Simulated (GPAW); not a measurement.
# H₂ in line between two Bi chains: one junction, four ways to compute it

The conductance of H₂ in line between two Bi chains at zero bias, for electrons of each energy, on one geometry (GPAW), by PBE and DZP basis; PBE and SZP basis; PBE and SZ basis; LDA and DZP basis. SZ, SZP and DZP are atomic-orbital bases of growing size. The atoms stand where they were built, without relaxation. Spin–orbit coupling is left out, which changes the bands of Bi strongly. Both spins are treated alike.

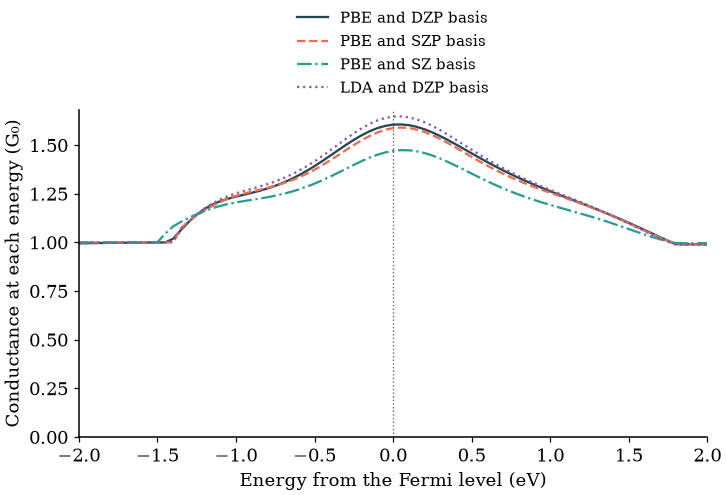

```
              run  conductance at the Fermi level (G₀ = 2e²/h)
PBE and DZP basis                                         1.60
PBE and SZP basis                                         1.59
 PBE and SZ basis                                         1.47
LDA and DZP basis                                         1.65
```

At the Fermi level the conductances lie within 12 % of each other. Over the whole window the curves differ from the first one by 0.01, 0.07 and 0.02 (root mean square). The largest difference from the first one anywhere in the window is 0.14 G₀.

Measured cost of this study's runs, whether or not they are used above (GPAW, transmission, Bi4H, 10 atoms, k-mesh 1×1×3, transverse mesh 1×1), all on 1 thread of Arm Neoverse N1, shared host:

| level | basis | wall time |
| --- | --- | --- |
| PBE, LCAO | dzp | 50 s |
| PBE, LCAO | szp(dzp) | 43 s |
| PBE, LCAO | sz(dzp) | 34 s |
| LDA, LCAO | dzp | 46 s |
